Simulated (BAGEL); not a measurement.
**BNH6O (SMILES [NH3+][BH2-]O): B3LYP/6-31G(d) (density fitting with qzvpp-jkfit, spherical functions)**

What is the energy change on altering one bond length of BNH6O at B3LYP/6-31G* (density fitting with qzvpp-jkfit, spherical functions)? 

Program for the calculation: BAGEL 1.2.2.

3 further runs of the same task are left out: 3 that didn't finish.

## 1. The system as given

BNH6O: 9 atoms, total charge 0, spin state singlet. SMILES: `[NH3+][BH2-]O`. The shape is that of a GFN2-xTB optimisation. This is one conformer, not always the lowest.

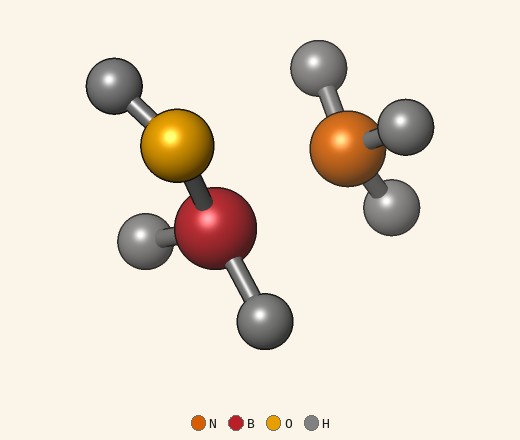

The structure, seen from a chosen angle (nitrogen orange, boron red, oxygen amber, hydrogen grey).

## 2. A single-point energy at B3LYP/6-31G(d) (density fitting with qzvpp-jkfit, spherical functions)

input.json reads:

```json
{ "bagel" : [

{
  "title" : "molecule",
  "basis" : "6-31gs.json",
  "df_basis" : "qzvpp-jkfit",
  "angstrom" : true,
  "geometry" : [
    { "atom" : "N", "xyz" : [   -0.594820,    0.588420,   -0.642590 ] },
    { "atom" : "B", "xyz" : [    0.419800,   -0.664420,    0.134950 ] },
    { "atom" : "O", "xyz" : [    1.082380,    0.030930,    1.163530 ] },
    { "atom" : "H", "xyz" : [   -0.993350,    0.223030,   -1.497480 ] },
    { "atom" : "H", "xyz" : [    0.043730,    1.349630,   -0.837240 ] },
    { "atom" : "H", "xyz" : [   -1.321570,    0.896120,   -0.008140 ] },
    { "atom" : "H", "xyz" : [    1.148200,   -0.953250,   -0.755160 ] },
    { "atom" : "H", "xyz" : [   -0.393550,   -1.480850,    0.449290 ] },
    { "atom" : "H", "xyz" : [    0.609180,    0.010380,    1.992840 ] }
  ]
},
{
  "title" : "ks",
  "xc_func" : "b3lyp"
},
{
  "title" : "print",
  "file" : "orbitals.molden",
  "orbitals" : true
}

]}
```

The basis set 6-31G* is read from a file made from the Basis Set Exchange's data (not shown).

The run is started by

```console
$ BAGEL_NUM_THREADS=1 BAGEL input.json > input.out
```

Standard output:

```text
* using 1 threads per process

  ===============================================================
  ===============================================================

  *** Geometry ***

  { "atom" : "N", "xyz" : [     -1.124047,      1.111953,     -1.214319 ] },
  { "atom" : "B", "xyz" : [      0.793307,     -1.255572,      0.255019 ] },
  { "atom" : "O", "xyz" : [      2.045402,      0.058449,      2.198753 ] },
  { "atom" : "H", "xyz" : [     -1.877159,      0.421466,     -2.829827 ] },
  { "atom" : "H", "xyz" : [      0.082638,      2.550431,     -1.582154 ] },
  { "atom" : "H", "xyz" : [     -2.497405,      1.693421,     -0.015382 ] },
  { "atom" : "H", "xyz" : [      2.169784,     -1.801381,     -1.427046 ] },
  { "atom" : "H", "xyz" : [     -0.743702,     -2.798401,      0.849035 ] },
  { "atom" : "H", "xyz" : [      1.151183,      0.019615,      3.765922 ] },

  Number of auxiliary basis functions:      337

  Since a DF basis is specified, we compute 2- and 3-index integrals:
    o Being stored without compression. Storage requirement is 0.008 GB

  Number of basis functions:       54
  Number of electrons      :       26

    * METHOD: MOLECULE                             0.09

  *** Kohn-Sham DFT ***

    * Removing 16148 points whose weight is below 1.00e-10
    * Grid points: 118006

  === Nuclear Repulsion ===
    77.6512448939

       - DIIS with orbital gradients will be used.

  === KS iteration (b3lyp / 6-31gs.json) ===
      0       -139.04247327          0.16021270           0.19
      1       -133.37792953          0.16935431           0.19
      2       -142.16903862          0.17253124           0.19
      3       -157.37229819          0.06820181           0.19
      4       -158.00000222          0.04755170           0.19
      5       -158.17602921          0.03757973           0.19
      6       -158.41946354          0.01567593           0.19
      7       -158.45802387          0.00730769           0.19
      8       -158.46766532          0.00195188           0.19
      9       -158.46833676          0.00023728           0.19
     10       -158.46834575          0.00003900           0.19
     11       -158.46834606          0.00000518           0.19
     12       -158.46834607          0.00000132           0.19
     13       -158.46834607          0.00000070           0.19
     14       -158.46834607          0.00000029           0.19
     15       -158.46834607          0.00000002           0.19
     16       -158.46834607          0.00000001           0.19
    * SCF iteration converged.

    * Permanent dipole moment:
           (    1.467227,    -1.211777,     0.479462) a.u.

    * METHOD: KS                                   3.77

    * METHOD: PRINT                                0.01

  ===============================================================
```

Wall time 4.2 s (1 thread of Arm Neoverse V1, shared host); peak memory 0.3 GiB.

## 3. The distorted shape, same level

dft.json reads:

```json
{ "bagel": [

{
  "title": "molecule",
  "basis": "6-31gs.json",
  "df_basis": "qzvpp-jkfit",
  "angstrom": true,
  "geometry": [
    { "atom": "N", "xyz": [   -0.746985,    0.776312,   -0.759200 ] },
    { "atom": "B", "xyz": [    0.419800,   -0.664420,    0.134950 ] },
    { "atom": "O", "xyz": [    1.082380,    0.030930,    1.163530 ] },
    { "atom": "H", "xyz": [   -1.145515,    0.410922,   -1.614090 ] },
    { "atom": "H", "xyz": [   -0.108435,    1.537522,   -0.953850 ] },
    { "atom": "H", "xyz": [   -1.473735,    1.084012,   -0.124750 ] },
    { "atom": "H", "xyz": [    1.148200,   -0.953250,   -0.755160 ] },
    { "atom": "H", "xyz": [   -0.393550,   -1.480850,    0.449290 ] },
    { "atom": "H", "xyz": [    0.609180,    0.010380,    1.992840 ] }
  ]
},
{
  "title": "ks",
  "xc_func": "b3lyp"
},
{
  "title": "print",
  "file": "orbitals.molden",
  "orbitals": true
}

]}
```

The basis set 6-31G* is read from a file made from the Basis Set Exchange's data (not shown).

The run is started by

```console
$ BAGEL_NUM_THREADS=1 BAGEL dft.json > dft.out
```

Standard output:

```text
* using 1 threads per process

  ===============================================================
  ===============================================================

  *** Geometry ***

  { "atom" : "N", "xyz" : [     -1.411597,      1.467017,     -1.434680 ] },
  { "atom" : "B", "xyz" : [      0.793307,     -1.255572,      0.255019 ] },
  { "atom" : "O", "xyz" : [      2.045402,      0.058449,      2.198753 ] },
  { "atom" : "H", "xyz" : [     -2.164710,      0.776530,     -3.050188 ] },
  { "atom" : "H", "xyz" : [     -0.204912,      2.905495,     -1.802515 ] },
  { "atom" : "H", "xyz" : [     -2.784956,      2.048486,     -0.235743 ] },
  { "atom" : "H", "xyz" : [      2.169784,     -1.801381,     -1.427046 ] },
  { "atom" : "H", "xyz" : [     -0.743702,     -2.798401,      0.849035 ] },
  { "atom" : "H", "xyz" : [      1.151183,      0.019615,      3.765922 ] },

  Number of auxiliary basis functions:      337

  Since a DF basis is specified, we compute 2- and 3-index integrals:
    o Being stored without compression. Storage requirement is 0.008 GB

  Number of basis functions:       54
  Number of electrons      :       26

    * METHOD: MOLECULE                             0.09

  *** Kohn-Sham DFT ***

    * Removing 15507 points whose weight is below 1.00e-10
    * Grid points: 118647

  === Nuclear Repulsion ===
    74.1718203468

       - DIIS with orbital gradients will be used.

  === KS iteration (b3lyp / 6-31gs.json) ===
      0       -139.43115513          0.15794480           0.20
      1       -133.85596532          0.16728829           0.19
      2       -142.18363738          0.17047991           0.19
      3       -157.37430969          0.06985641           0.19
      4       -157.97162592          0.04841246           0.19
      5       -158.17460981          0.03723416           0.19
      6       -158.40579543          0.01705930           0.19
      7       -158.46163927          0.00302276           0.19
      8       -158.46229047          0.00244454           0.19
      9       -158.46339855          0.00036330           0.19
     10       -158.46342166          0.00004438           0.19
     11       -158.46342208          0.00000721           0.19
     12       -158.46342209          0.00000293           0.19
     13       -158.46342209          0.00000132           0.19
     14       -158.46342209          0.00000041           0.19
     15       -158.46342209          0.00000007           0.19
     16       -158.46342209          0.00000002           0.19
     17       -158.46342209          0.00000001           0.19
    * SCF iteration converged.

    * Permanent dipole moment:
           (    1.352060,    -1.107488,     0.365425) a.u.

    * METHOD: KS                                   3.96

    * METHOD: PRINT                                0.01

  ===============================================================
```

Wall time 4.2 s (1 thread of Arm Neoverse V1, shared host); peak memory 0.3 GiB.

## 4. Summary of results

Level: B3LYP/6-31G* (density fitting with qzvpp-jkfit, spherical functions).

| quantity | value |
| --- | --- |
| first shape: total energy | -158.46835 Eh |
| first shape: dipole moment | 4.99 D |
| first shape: HOMO energy | -6.78 eV |
| first shape: LUMO energy | 1.19 eV |
| first shape: HOMO–LUMO gap | 7.97 eV |
| distorted shape: total energy | -158.46342 Eh |
| distorted shape: dipole moment | 4.54 D |
| distorted shape: HOMO energy | -7.03 eV |
| distorted shape: LUMO energy | 1.29 eV |
| distorted shape: HOMO–LUMO gap | 8.32 eV |
| energy change with the N1–B2 bond stretched from 1.790 to 2.058 Å | 0.134 eV |

**Reading.** With the N1–B2 bond stretched from 1.790 to 2.058 Å the energy rises by 0.13 eV (12.9 kJ/mol). The first shape isn't relaxed at this level, so the change isn't measured from a minimum.
